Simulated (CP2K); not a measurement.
# O 1s spectrum of ethyl formate

The O K edge of one free molecule of ethyl formate (C₃H₆O₂), computed by linear-response time-dependent DFT in CP2K (PBE with 45 % exact exchange, aug-cc-pVDZ basis) at a relaxed geometry; the core level is corrected by the GW2X method. Each line is drawn as a Gaussian of 0.4 eV full width. Dashed lines mark the ionisation thresholds.

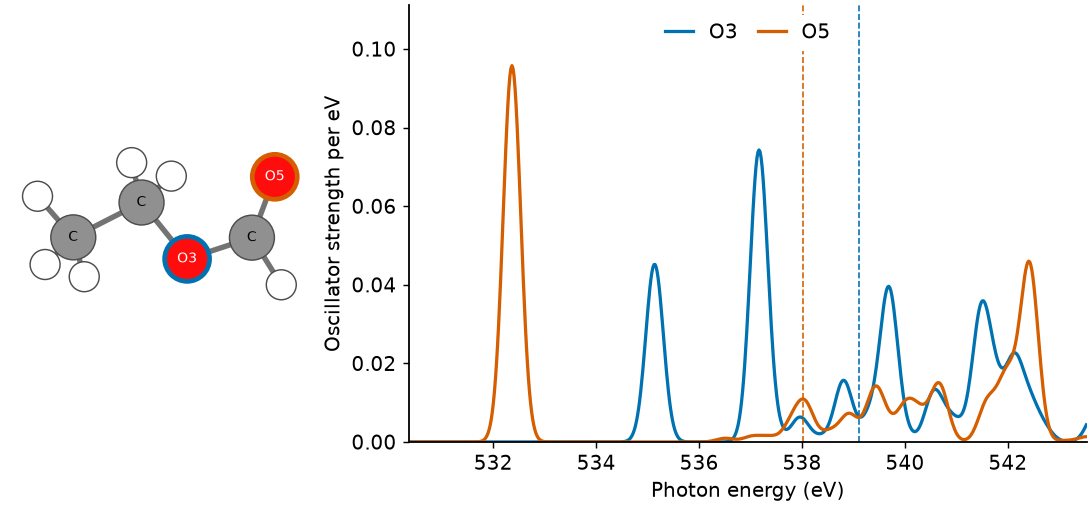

The first maxima lie at 532.4 eV for O5 (bonded to C) and 535.1 eV for O3 (bonded to two C). The level of O3 is the deepest: its ionisation energy, 539.1 eV, exceeds that of O5 by 1.1 eV. Vibrations and relativity are left out; lines and thresholds can be off by up to about 3 eV. Past the threshold the finite basis replaces the continuum by separate lines, which shouldn't be read one by one.

The run (CP2K, core-level spectrum, PBEh(45%), all-electron, C3H6O2, 11 atoms, basis aug-cc-pVDZ) took 20 s on 2 threads of Arm Neoverse V2, shared host.
